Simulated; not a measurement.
# Al3P2: one candidate structure

Aim: relax Al3P2 from this start, random cell without symmetry, and see where it ends.

Program: an electronic-structure code. Level of theory: DFT PBE, scalar-relativistic, plane waves, PAW. These are calculated values, not measurements.

### 1 The structure to begin with

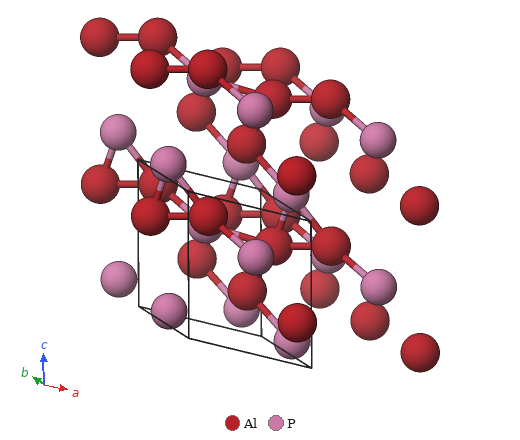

Start, viewed slightly off an axis; aluminium red, phosphorus pink. 2×2×2 cells are drawn.

As a file:

```
Al P
1.0
     4.59146    0.00000    0.00000
     1.96481    4.54121    0.00000
    -1.16523    0.57965    3.82962
Al P
3 2
Direct
  0.03020 0.82596 0.65852
  0.88841 0.00687 0.28524
  0.37342 0.51149 0.79614
  0.61504 0.15940 0.64234
  0.12656 0.70276 0.05804
```

### 2 Coarse relaxation

input.yaml

```yaml
crystal:
  lattice:
    - [4.5914561416, 0.0, 0.0]
    - [1.9648120213, 4.5412050998, 0.0]
    - [-1.1652268611, 0.5796453789, 3.829617312]
  atoms:
    - { symbol: Al, position: [0.0302048033, 0.8259645112, 0.658523686] }
    - { symbol: Al, position: [0.8884141136, 0.0068665686, 0.2852361736] }
    - { symbol: Al, position: [0.3734237519, 0.5114881902, 0.7961406754] }
    - { symbol: P, position: [0.6150385674, 0.1594021532, 0.642343796] }
    - { symbol: P, position: [0.1265568602, 0.7027622712, 0.0580390223] }
basis:
  ecutwfc: 420
kpoints:
  mp_grid: { grid: [4, 4, 4] }
hamiltonian:
  xc: pbe
scf:
  occupations: { method: gaussian, width: 0.1 }
  lower_state_search: "off"
output:
  forces: true
  stress: true
  eigenvalues: true
relax:
  adjacent_minimum: "off"
  f_tol: 0.04
  max_steps: 70
  cell: { stress_tol: 0.4 }
```

Started as:

```sh
> dft run input.yaml --threads 1 --pin off --max-ram 2560MiB --backend cpu --events-out ev --progress --plain --runs-dir out
```

The program printed:

```text
Warning: RAYON_NUM_THREADS=1 ignored (pool sized by the plan → 1); use --threads N
Engine: dft, x86_64-unknown-linux-gnu
Pseudopotentials: kind: paw
Pseudopotential: Al, paw, valence charge 3, recommended cutoff 420 eV (normal), Al.paw
Pseudopotential: P, paw, valence charge 5, recommended cutoff 420 eV (normal), P.paw
Functional definition: PBE
  parameter kappa = 0.804
  parameter beta = 0.06672455060314922
  exchange = pbe_x(kappa = kappa, mu = beta*pi^2/3)
  correlation = pbe_c(beta = beta)
Crystal: 5 atoms, lattice volume = 79.850 Å³
Basis set: ecut = 420 eV, 1573 PW (Γ), exchange–correlation on 64×72×60 points (8 copies of the dense FFT grid, shifted against one another)
Bands: 15, of which v1, the nominal top of the filled ones, is band 10 counted from 1 (9 counted from 0)
Symmetry: 1 space group operations
Space group: P1 (ITA 1), of the structure as read, at distance tolerance 4.3e-5 Å
k-points: 36 of 64 (time reversal used)
Non-local potential: Al, projectors of the file, l = 0: 2, l = 1: 2, l = 2: 1
Non-local potential: P, projectors of the file, l = 0: 2, l = 1: 2, l = 2: 2
PAW form: soft (Blöchl's): semilocal exchange-correlation on the pseudo side does not see the compensation charge
PAW one-centre angular grid: Al, 110 points (default); XC on 64 Gauss nodes
PAW one-centre angular grid: P, 110 points (default); XC on 64 Gauss nodes
Initial density: superposition of atomic densities (neutral atoms: chi_scale 0, normalization atom), corrected by the library's trained network
Initial wavefunctions: pseudopotential atomic-orbital guess
Functional: x = pbe(κ = 0.804, μ = 0.2195149727645171), c = pbe(β = 0.06672455060314922)
SCF iter   1: F=—  HF=-3091.133949 eV  |F-HF|=—  |Δ(HF+E_count)|=         —  Δρ=1.42e-2  dr2=1.66e-1  ethr=1.77e-3  ⟨swp⟩=10.4  Hψ=5341  notcnv=0
preconditioner: auto → Kerker (q_TF=auto, 2.148 Å⁻¹)  [metal: Δε(μ)=0.045 eV  Ē_g=9.166 eV  σ=0.100 eV  W_gap=0.24  n_scr=14 (ndim 8)  ℏωp=18.1 eV  f_vac=0.000  D(μ)=1.71/eV (n_scr^D=10)]
SCF iter   2: F=—  HF=-3091.104584 eV  |F-HF|=—  |Δ(HF+E_count)|=   2.94e-2  Δρ=8.17e-3  dr2=5.36e-2  ethr=8.72e-4  ⟨swp⟩=1.6  Hψ=878  notcnv=0  defer=23
SCF iter   3: F=—  HF=-3091.094864 eV  |F-HF|=—  |Δ(HF+E_count)|=   9.72e-3  Δρ=1.22e-3  dr2=1.46e-3  ethr=2.82e-4  ⟨swp⟩=2.8  Hψ=990  notcnv=0  defer=23
SCF iter   4: F=—  HF=-3091.095045 eV  |F-HF|=—  |Δ(HF+E_count)|=   1.81e-4  Δρ=4.19e-4  dr2=1.89e-4  ethr=7.70e-6  ⟨swp⟩=2.5  Hψ=983  notcnv=0  defer=23
SCF iter   5: F=—  HF=-3091.095100 eV  |F-HF|=—  |Δ(HF+E_count)|=   5.48e-5  Δρ=1.33e-4  dr2=2.34e-5  ethr=9.96e-7  ⟨swp⟩=2.5  Hψ=816  notcnv=0  defer=23
SCF iter   6: F=—  HF=-3091.095161 eV  |F-HF|=—  |Δ(HF+E_count)|=   6.13e-5  Δρ=3.72e-5  dr2=2.03e-6  ethr=1.23e-7  ⟨swp⟩=2.7  Hψ=904  notcnv=0  defer=30
SCF iter   7: F=—  HF=-3091.095162 eV  |F-HF|=—  |Δ(HF+E_count)|=   1.12e-6  Δρ=1.03e-5  dr2=1.47e-7  ethr=1.07e-8  ⟨swp⟩=2.6  Hψ=905  notcnv=0  defer=32
SCF iter   8: F=-3091.095162 eV  HF=-3091.095162 eV  |F-HF|=4.25e-9  |Δ(HF+E_count)|=   4.15e-8  Δρ=2.89e-6  dr2=1.24e-8  ethr=5.26e-10  ⟨swp⟩=12.8  Hψ=3368  notcnv=0
SCF 1 converged in 8 iterations: F = -3091.095162 eV  dr2 = 1.24e-8
relax step   1: F+E_penalty+E_count = -3091.09516201 eV  Δ(F+E_penalty+E_count) = +0.000e0 eV  max|allowed force component| = 3.208e1 eV/Å  Δτ_max = 0.0000 Å  P = +138.670 GPa  Ω = 79.850 Å³  (8 SCF iters, dr2 threshold 1.00e-7 eV, accepted)
[... from here on, the SCF cycles and remarks between the steps are left out ...]
relax step   2: F+E_penalty+E_count = -3106.95901426 eV  Δ(F+E_penalty+E_count) = -1.586e1 eV  max|allowed force component| = 1.508e1 eV/Å  Δτ_max = 0.1537 Å  P = +76.928 GPa  Ω = 87.410 Å³  energy of the carried Pulay correction = -2.665e-3 eV  (7 SCF iters, dr2 threshold 5.00e-7 eV, accepted)
relax step   3: F+E_penalty+E_count = -3115.16429745 eV  Δ(F+E_penalty+E_count) = -8.205e0 eV  max|allowed force component| = 7.299e0 eV/Å  Δτ_max = 0.1687 Å  P = +43.245 GPa  Ω = 93.789 Å³  energy of the carried Pulay correction = -4.734e-3 eV  (7 SCF iters, dr2 threshold 5.00e-7 eV, accepted)
relax step   4: F+E_penalty+E_count = -3119.03602621 eV  Δ(F+E_penalty+E_count) = -3.872e0 eV  max|allowed force component| = 3.606e0 eV/Å  Δτ_max = 0.1154 Å  P = +22.641 GPa  Ω = 99.457 Å³  energy of the carried Pulay correction = -6.451e-3 eV  (7 SCF iters, dr2 threshold 5.00e-7 eV, accepted)
relax step   5: F+E_penalty+E_count = -3120.85542198 eV  Δ(F+E_penalty+E_count) = -1.819e0 eV  max|allowed force component| = 1.699e0 eV/Å  Δτ_max = 0.1080 Å  P = +10.423 GPa  Ω = 103.768 Å³  energy of the carried Pulay correction = -7.686e-3 eV  (7 SCF iters, dr2 threshold 5.00e-7 eV, accepted)
relax step   6: F+E_penalty+E_count = -3121.90026318 eV  Δ(F+E_penalty+E_count) = -1.045e0 eV  max|allowed force component| = 1.277e0 eV/Å  Δτ_max = 0.1655 Å  P = +2.817 GPa  Ω = 104.173 Å³  energy of the carried Pulay correction = -7.800e-3 eV  (7 SCF iters, dr2 threshold 5.00e-7 eV, accepted)
relax step   7: F+E_penalty+E_count = -3122.68529409 eV  Δ(F+E_penalty+E_count) = -7.850e-1 eV  max|allowed force component| = 1.104e0 eV/Å  Δτ_max = 0.1950 Å  P = -0.888 GPa  Ω = 101.278 Å³  energy of the carried Pulay correction = -6.979e-3 eV  (6 SCF iters, dr2 threshold 5.00e-7 eV, accepted)
relax step   8: F+E_penalty+E_count = -3123.19866077 eV  Δ(F+E_penalty+E_count) = -5.134e-1 eV  max|allowed force component| = 6.161e-1 eV/Å  Δτ_max = 0.1659 Å  P = -0.880 GPa  Ω = 97.272 Å³  energy of the carried Pulay correction = -5.802e-3 eV  (6 SCF iters, dr2 threshold 5.00e-7 eV, accepted)
relax step   9: F+E_penalty+E_count = -3123.40800161 eV  Δ(F+E_penalty+E_count) = -2.093e-1 eV  max|allowed force component| = 3.142e-1 eV/Å  Δτ_max = 0.2000 Å  P = -0.429 GPa  Ω = 93.830 Å³  energy of the carried Pulay correction = -4.747e-3 eV  (6 SCF iters, dr2 threshold 5.00e-7 eV, accepted)
relax step  10: F+E_penalty+E_count = -3123.61731688 eV  Δ(F+E_penalty+E_count) = -2.093e-1 eV  max|allowed force component| = 3.497e-1 eV/Å  Δτ_max = 0.1951 Å  P = +1.176 GPa  Ω = 90.435 Å³  energy of the carried Pulay correction = -3.665e-3 eV  (6 SCF iters, dr2 threshold 5.00e-7 eV, accepted)
relax step  11: F+E_penalty+E_count = -3123.68921733 eV  Δ(F+E_penalty+E_count) = -7.190e-2 eV  max|allowed force component| = 1.349e0 eV/Å  Δτ_max = 0.1952 Å  P = +4.940 GPa  Ω = 87.526 Å³  energy of the carried Pulay correction = -2.704e-3 eV  (6 SCF iters, dr2 threshold 5.00e-7 eV, accepted)
relax step  12: F+E_penalty+E_count = -3123.96616622 eV  Δ(F+E_penalty+E_count) = -2.769e-1 eV  max|allowed force component| = 8.355e-1 eV/Å  Δτ_max = 0.0999 Å  P = +4.200 GPa  Ω = 87.721 Å³  energy of the carried Pulay correction = -2.769e-3 eV  (6 SCF iters, dr2 threshold 5.00e-7 eV, accepted)
relax step  13: F+E_penalty+E_count = -3124.13894241 eV  Δ(F+E_penalty+E_count) = -1.728e-1 eV  max|allowed force component| = 2.877e-1 eV/Å  Δτ_max = 0.1209 Å  P = +0.286 GPa  Ω = 90.892 Å³  energy of the carried Pulay correction = -3.813e-3 eV  (6 SCF iters, dr2 threshold 5.00e-7 eV, accepted)
relax step  14: F+E_penalty+E_count = -3124.16952806 eV  Δ(F+E_penalty+E_count) = -3.059e-2 eV  max|allowed force component| = 9.178e-2 eV/Å  Δτ_max = 0.1403 Å  P = -0.647 GPa  Ω = 91.451 Å³  energy of the carried Pulay correction = -3.993e-3 eV  (6 SCF iters, dr2 threshold 5.00e-7 eV, accepted)
relax step  15: F+E_penalty+E_count = -3124.18622974 eV  Δ(F+E_penalty+E_count) = -1.670e-2 eV  max|allowed force component| = 1.440e-1 eV/Å  Δτ_max = 0.0884 Å  P = +0.156 GPa  Ω = 90.834 Å³  energy of the carried Pulay correction = -3.795e-3 eV  (6 SCF iters, dr2 threshold 5.00e-7 eV, accepted)
relax step  16: F+E_penalty+E_count = -3124.19520185 eV  Δ(F+E_penalty+E_count) = -8.972e-3 eV  max|allowed force component| = 3.649e-2 eV/Å  Δτ_max = 0.0271 Å  P = +0.147 GPa  Ω = 90.958 Å³  energy of the carried Pulay correction = -3.835e-3 eV  (5 SCF iters, dr2 threshold 5.00e-7 eV, accepted)
relax step  17: F+E_penalty+E_count = -3124.19615302 eV  Δ(F+E_penalty+E_count) = -9.512e-4 eV  max|allowed force component| = 1.673e-2 eV/Å  Δτ_max = 0.0086 Å  P = +0.066 GPa  Ω = 91.098 Å³  energy of the carried Pulay correction = -3.880e-3 eV  (4 SCF iters, dr2 threshold 5.00e-7 eV, accepted)
relax step  18: F+E_penalty+E_count = -3124.52153289 eV  Δ(F+E_penalty+E_count) = -3.254e-1 eV  max|allowed force component| = 3.143e-2 eV/Å  Δτ_max = 0.0000 Å  P = +1.797 GPa  Ω = 91.098 Å³  stress off target by 4.79e0 GPa  SCF on the basis re-selected at this cell (its energy is not comparable with the rows above)  (6 SCF iters)
relax step  19: F+E_penalty+E_count = -3124.58860146 eV  Δ(F+E_penalty+E_count) = -6.707e-2 eV  max|allowed force component| = 9.157e-2 eV/Å  Δτ_max = 0.0416 Å  P = +0.843 GPa  Ω = 92.559 Å³  energy of the carried Pulay correction = -3.674e-4 eV  (5 SCF iters, dr2 threshold 5.00e-7 eV, accepted)
relax step  20: F+E_penalty+E_count = -3124.63990837 eV  Δ(F+E_penalty+E_count) = -5.131e-2 eV  max|allowed force component| = 1.159e-1 eV/Å  Δτ_max = 0.0575 Å  P = +0.072 GPa  Ω = 94.598 Å³  energy of the carried Pulay correction = -9.841e-4 eV  (6 SCF iters, dr2 threshold 5.00e-7 eV, accepted)
relax step  21: F+E_penalty+E_count = -3124.68411266 eV  Δ(F+E_penalty+E_count) = -4.420e-2 eV  max|allowed force component| = 1.214e-1 eV/Å  Δτ_max = 0.0929 Å  P = -0.164 GPa  Ω = 96.448 Å³  energy of the carried Pulay correction = -1.665e-3 eV  (5 SCF iters, dr2 threshold 5.00e-7 eV, accepted)
relax step  22: F+E_penalty+E_count = -3124.72939638 eV  Δ(F+E_penalty+E_count) = -4.528e-2 eV  max|allowed force component| = 1.360e-1 eV/Å  Δτ_max = 0.1046 Å  P = -0.278 GPa  Ω = 97.705 Å³  energy of the carried Pulay correction = -2.203e-3 eV  (6 SCF iters, dr2 threshold 5.00e-7 eV, accepted)
relax step  23: F+E_penalty+E_count = -3124.77300676 eV  Δ(F+E_penalty+E_count) = -4.361e-2 eV  max|allowed force component| = 1.785e-1 eV/Å  Δτ_max = 0.1186 Å  P = -0.432 GPa  Ω = 98.637 Å³  energy of the carried Pulay correction = -2.645e-3 eV  (5 SCF iters, dr2 threshold 5.00e-7 eV, accepted)
relax step  24: F+E_penalty+E_count = -3124.79058151 eV  Δ(F+E_penalty+E_count) = -1.757e-2 eV  max|allowed force component| = 2.476e-1 eV/Å  Δτ_max = 0.1949 Å  P = -0.581 GPa  Ω = 98.368 Å³  energy of the carried Pulay correction = -2.507e-3 eV  (6 SCF iters, dr2 threshold 5.00e-7 eV, accepted)
relax step  25: F+E_penalty+E_count = -3124.79791375 eV  Δ(F+E_penalty+E_count) = -7.332e-3 eV  max|allowed force component| = 2.772e-1 eV/Å  Δτ_max = 0.0757 Å  P = -0.405 GPa  Ω = 99.123 Å³  energy of the carried Pulay correction = -2.886e-3 eV  (5 SCF iters, dr2 threshold 5.00e-7 eV, accepted)
relax step  26: F+E_penalty+E_count = -3124.81391994 eV  Δ(F+E_penalty+E_count) = -1.601e-2 eV  max|allowed force component| = 1.412e-1 eV/Å  Δτ_max = 0.0825 Å  P = +0.196 GPa  Ω = 97.636 Å³  energy of the carried Pulay correction = -2.158e-3 eV  (6 SCF iters, dr2 threshold 5.00e-7 eV, accepted)
relax step  27: F+E_penalty+E_count = -3124.82030070 eV  Δ(F+E_penalty+E_count) = -6.381e-3 eV  max|allowed force component| = 4.347e-2 eV/Å  Δτ_max = 0.0491 Å  P = +0.012 GPa  Ω = 98.097 Å³  energy of the carried Pulay correction = -2.374e-3 eV  (5 SCF iters, dr2 threshold 5.00e-7 eV, accepted)
relax step  28: F+E_penalty+E_count = -3124.82078951 eV  Δ(F+E_penalty+E_count) = -4.888e-4 eV  max|allowed force component| = 5.319e-3 eV/Å  Δτ_max = 0.0089 Å  P = -0.027 GPa  Ω = 98.141 Å³  energy of the carried Pulay correction = -2.395e-3 eV  (4 SCF iters, dr2 threshold 1.18e-7 eV, accepted)
relax step  29: F+E_penalty+E_count = -3124.83853221 eV  Δ(F+E_penalty+E_count) = -1.774e-2 eV  max|allowed force component| = 5.097e-3 eV/Å  Δτ_max = 0.0000 Å  P = +0.119 GPa  Ω = 98.141 Å³  stress off target by 4.53e-1 GPa  SCF on the basis re-selected at this cell (its energy is not comparable with the rows above)  (5 SCF iters)
relax step  30: F+E_penalty+E_count = -3124.83955256 eV  Δ(F+E_penalty+E_count) = -1.020e-3 eV  max|allowed force component| = 1.563e-2 eV/Å  Δτ_max = 0.0282 Å  P = +0.030 GPa  Ω = 98.492 Å³  energy of the carried Pulay correction = -7.661e-5 eV  (5 SCF iters, dr2 threshold 5.00e-7 eV, accepted)
relax step  31: F+E_penalty+E_count = -3124.83963818 eV  Δ(F+E_penalty+E_count) = -8.563e-5 eV  max|allowed force component| = 1.564e-2 eV/Å  Δτ_max = 0.0000 Å  P = +0.031 GPa  Ω = 98.492 Å³  stress off target by 1.08e-1 GPa  SCF on the basis re-selected at this cell (its energy is not comparable with the rows above)  (3 SCF iters)
basis re-selected at this cell: Δ(F+E_penalty+E_count) = -8.563e-5 eV, ΔP = +0.000 GPa vs the last step (what re-selecting the basis moved, of the pressure what is left beyond the Pulay correction that the steps carried, after the strain that the cell walked since its last selection, with what the two solves' SCF thresholds leave and, on support functions, any second-order correction that the steps lacked; it is no measure of the basis error at this ecutwfc). This SCF's stress stands 1.08e-1 GPa from its target on what of the cell is left free (relax.cell.stress_tol is 4.00e-1 GPa) and its largest allowed force component is 1.56e-2 eV/Å (relax.f_tol is 4.00e-2 eV/Å): within both
SCF converged after 3 iterations
Free energy (F): -3124.839638 eV
Harris-Foulkes:  -3124.839638 eV  (|F-HF|=6.28e-10)
Internal energy: -3124.831921 eV  (E = F + TS)
E sigma→0 (E₀):  -3124.835779 eV
Entropy (-TS):   -0.007718 eV (-1.544 meV/atom)
Fermi energy:    6.126859 eV
--- Per-component energies (eV) ---
  E_band       = 22.599103
  E_kinetic    = 206.757371
  E_local      = -152.916118  (includes V_loc(G=0)·N_el)
  E_nonlocal   = 99.505820
  E_hartree    = 51.020018
  E_xc         = -240.883448
  E_vxc        = -206.636071  (∫ρ·V_xc dr)
  E_paw        = -2540.840136  (= ΣΔE_a)
  E_vpaw       = -26.152010  (= ΣTr[D̂ρ^β])
  E_aug_tail   = -0.000000  (compensation charges beyond the density's cutoff)
  E_ewald      = -547.475426
  E_smearing   = -0.007718  (= −TS)
  E_closure    = -0.000000  (closes the sum)
  Σ components = -3124.839638   (vs F -3124.839638, Δ=0.00e0)
--- Forces (eV/Å), atoms counted from 1 ---
  atom   1  Al     0.00450562     0.00015568     0.00267625
  atom   2  Al     0.00918154    -0.01127861    -0.00172753
  atom   3  Al     0.00070645    -0.00151328    -0.00479383
  atom   4  P     -0.01437577     0.01053060     0.01564241
  atom   5  P     -0.00001758     0.00210448    -0.01179822
  max |Σ_I F_I| component: 1.14e-6 eV/Å
--- Stress (GPa, compression-positive) ---
        0.004290      -0.046157       0.024619
       -0.046155       0.008875       0.053274
        0.024620       0.053275       0.079588
  P = ⅓ Tr σ = 0.0309 GPa (0.309 kbar)
--- Band table (eV; the first three rows and the last of 36) ---
  k-point 0: bands = ["-6.1523", "-3.8986", "0.2491", "1.7118", "2.5194", "2.8559", "3.0083", "3.7065", "5.1858", "6.8533", "7.6911", "9.4266", "10.4956", "10.8402", "11.2825"]
  k-point 1: bands = ["-5.8536", "-4.1836", "0.0037", "0.6808", "1.5727", "3.7894", "4.1537", "5.0156", "5.3364", "6.3263", "7.9300", "8.9602", "9.9408", "10.1114", "10.9209"]
  k-point 2: bands = ["-5.3056", "-4.7179", "-0.6720", "0.2477", "2.7971", "3.2829", "4.1673", "4.7976", "5.9314", "7.0773", "8.0869", "8.9119", "9.5965", "10.4397", "10.7870"]
  k-point 35: bands = ["-4.2068", "-3.9414", "-0.3620", "0.7391", "1.1017", "1.9384", "2.2607", "2.6487", "4.7271", "6.1453", "7.6349", "9.0185", "10.2192", "10.8227", "11.8634"]
--- Relaxed structure (28 steps of the walk, 28 accepted, 3 SCFs on fresh bases) ---
  F+E_penalty+E_count = -3124.83963818 eV   max|allowed force component| = 1.564e-2 eV/Å   (the final SCF, on the basis selected at the relaxed cell)
  cell:  # Å, volume = 98.4923 Å³
    - [3.71521450722334, -0.4363580201554675, 0.34227624180877303]
    - [1.1582614959224493, 5.6383905851739415, -1.4434439940559933]
    - [-0.7124566861782109, -0.48651513385189626, 4.678450716105043]
  atoms:
    - { symbol: Al, position: [0.12654612980349042, 0.8592725453986693, 0.6416798994997577] }
    - { symbol: Al, position: [1.001893275091514, 0.14213215910138022, 0.20430344559128838] }
    - { symbol: Al, position: [0.4327339933562304, 0.5360621254291206, 0.8819005465015338] }
    - { symbol: P, position: [0.5244643278259378, 0.1272363574242161, 0.5213058610604586] }
    - { symbol: P, position: [-0.05199962967717277, 0.5417805070466138, 0.1910936006469618] }
```

Run time: 82 s. Hardware: 1 thread of Intel Xeon 6975P-C (Granite Rapids), shared host; peak memory 0.43 GiB.

Step by step:

```csv
step,energy from step 1 (eV/cell),largest force component (eV/Å),pressure (GPa),volume (Å³)
1,0.0000,32.0847,138.67,79.85
2,-15.8639,15.0811,76.93,87.41
3,-24.0691,7.2988,43.25,93.79
4,-27.9409,3.6062,22.64,99.46
5,-29.7603,1.6987,10.42,103.77
6,-30.8051,1.2769,2.82,104.17
7,-31.5901,1.1045,-0.89,101.28
8,-32.1035,0.6161,-0.88,97.27
9,-32.3128,0.3142,-0.43,93.83
10,-32.5222,0.3498,1.18,90.43
11,-32.5941,1.3485,4.94,87.53
12,-32.8710,0.8355,4.20,87.72
13,-33.0438,0.2877,0.29,90.89
14,-33.0744,0.0918,-0.65,91.45
15,-33.0911,0.1440,0.16,90.83
16,-33.1000,0.0365,0.15,90.96
17,-33.1010,0.0167,0.07,91.10
18,-33.4264,0.0314,1.80,91.10
19,-33.4934,0.0916,0.84,92.56
20,-33.5447,0.1159,0.07,94.60
21,-33.5890,0.1214,-0.16,96.45
22,-33.6342,0.1360,-0.28,97.70
23,-33.6778,0.1785,-0.43,98.64
24,-33.6954,0.2476,-0.58,98.37
25,-33.7028,0.2772,-0.41,99.12
26,-33.7188,0.1412,0.20,97.64
27,-33.7251,0.0435,0.01,98.10
28,-33.7256,0.0053,-0.03,98.14
29,-33.7434,0.0051,0.12,98.14
30,-33.7444,0.0156,0.03,98.49
31,-33.7445,0.0156,0.03,98.49
```

Step 1 is the start. Steps 18, 29, 31 each repeat the geometry before them on a plane-wave basis chosen anew, so the energy can jump there without any move.

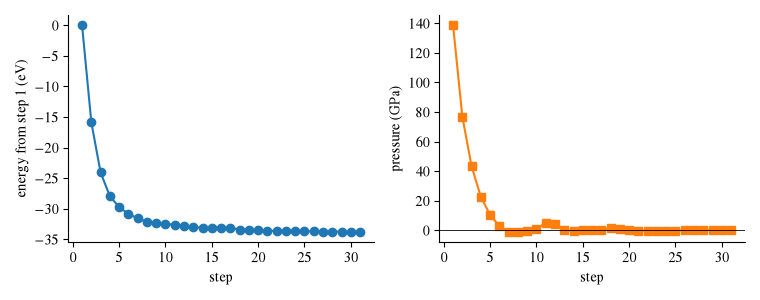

Energy and pressure along the relaxation.

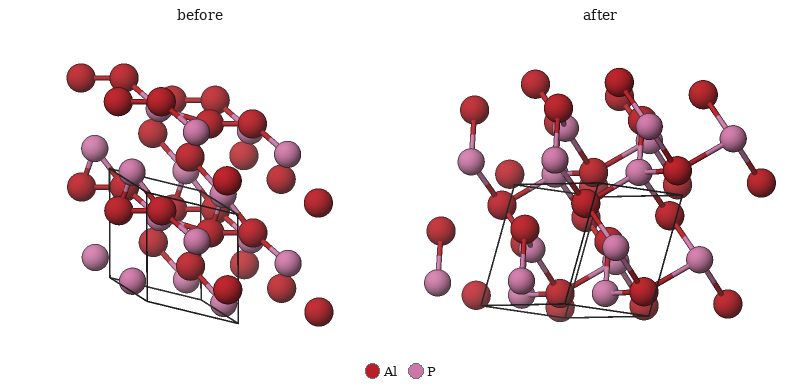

Before and after, at one scale.

|  | before | after | change |
| --- | --- | --- | --- |
| a (Å) | 4.591 | 3.756 | -18.2 % |
| b (Å) | 4.948 | 5.934 | +19.9 % |
| c (Å) | 4.045 | 4.757 | +17.6 % |
| α (°) | 89.02 | 111.44 | +25.2 % |
| β (°) | 106.74 | 92.67 | -13.2 % |
| γ (°) | 66.60 | 86.53 | +29.9 % |
| volume (Å³/atom) | 15.97 | 19.70 | +23.3 % |
| shortest distance (Å) | 1.559 | 2.370 | +52.1 % |
| space group (0.01 Å) | P1 | P1 | same |

[end of part 1 of 2]
